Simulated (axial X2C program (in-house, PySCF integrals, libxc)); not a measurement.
Relativistic diatomic calculation for HsC

System: HsC, single determinant with Ω = 0.
Method: r2SCAN, two-component X2C with atomic mean-field Coulomb and Gaunt terms, Hs dyall-cv3z, C dyall-v3z (cores contracted) (axial X2C program (in-house, PySCF integrals, libxc)).

### The input
```
{"zs": [108, 6], "q": 0, "bas": ["dyall-cv3z", "dyall-v3z"], "levels": ["PBE0", "HF", "PBE50", "r2SCAN", "r2SCAN0"], "cc": true, "r0": 1.92, "thr": -2.0, "nmax": 140}
```

The line is the task of a batch: nuclear charges, charge, bases, the levels to run, a first guess of the distance and further settings. This report covers r2SCAN with spin-orbit coupling. The log is that of the reference distance 1.738 Å.

Launched within a batch (the task file carries these settings):
```bash
python <driver script> task.json out
```

### Output
```
two-component X2C + atomic mean field  r2SCAN
basis functions 263  fitting functions 1197  grid points 5075
iter        total energy     max residual
   1     -42813.300423983     6.06e-01
   2     -42813.308225611     5.03e-03
   3     -42813.306858716     9.59e-03
   4     -42813.306079470     1.68e-02
   5     -42813.308496516     2.61e-03
   6     -42813.308545167     8.45e-04
   7     -42813.308550423     3.59e-05
   8     -42813.308550442     1.33e-05
   9     -42813.308550444     2.89e-06
converged
one-electron -58002.87678043  Coulomb 15719.35373512  exact exchange 0.00000000  xc functional -672.50513774  nuclear repulsion 197.29967358  atomic mean-field constant -54.58004096
```

### The points of the curve

| R (Å) | E (hartree) | dipole (D; origin at the first atom, positive when the second is positive) | highest filled (eV) | lowest empty (eV) |
| --- | --- | --- | --- | --- |
| 1.512 | −42813.229997 | −2.51 | −6.66 | −5.24 |
| 1.582 | −42813.275021 | −2.71 | −6.60 | −5.21 |
| 1.634 | −42813.294720 | −2.82 | −6.56 | −5.19 |
| 1.686 | −42813.305227 | −2.90 | −6.51 | −5.17 |
| 1.738 | −42813.308550 | −2.95 | −6.46 | −5.15 |
| 1.799 | −42813.305540 | −2.98 | −6.39 | −5.12 |
| 1.860 | −42813.297042 | −2.98 | −6.31 | −5.09 |
| 1.938 | −42813.280630 | −2.95 | −6.21 | −5.06 |
| 2.034 | −42813.255501 | −2.87 | −6.07 | −5.02 |
| 2.172 | −42813.214912 | −2.69 | −5.88 | −4.97 |
| 2.364 | −42813.160083 | −2.41 | −5.64 | −4.93 |
| 2.607 | −42813.100629 | −2.08 | −5.41 | −4.90 |

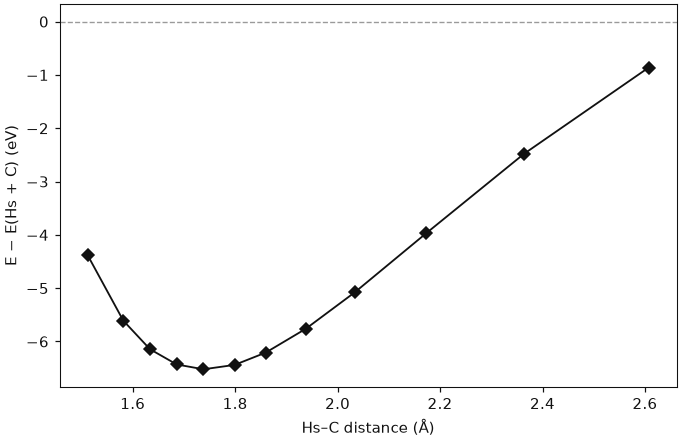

*Energy at 12 bond lengths, for one set of occupations held fixed; the line joins the points.*

A polynomial of degree 6 through 9 points gives rₑ = 1.741 Å, ωₑ = 1133 cm⁻¹, ωₑxₑ = 4.1 cm⁻¹ and Bₑ = 0.4841 cm⁻¹. The minimum lies 6.52 eV below Hs + C, each computed as one determinant at the same level.

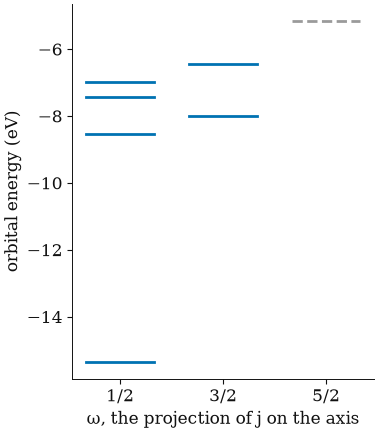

*Orbital energies near the frontier at 1.74 Å, filled (solid) and empty (dashed); the Kramers partners at −ω are degenerate and not drawn.*

The highest filled spinor (3/2; 89 % Hs d, 9 % C p) lies at −6.46 eV, the lowest empty one (5/2; 99 % Hs d) at −5.15 eV.

### Summary

- outcome: converged
- bond length rₑ: 1.741 Å
- ωₑ: 1133 cm⁻¹
- energy at the minimum: −42813.30856 hartree
- depth below the fragments: 6.52 eV
- hardware: 2 threads of Intel Xeon (Granite Rapids), 64 GiB of memory available, shared host
- wall time: 9.1 s (CPU time 18 s)
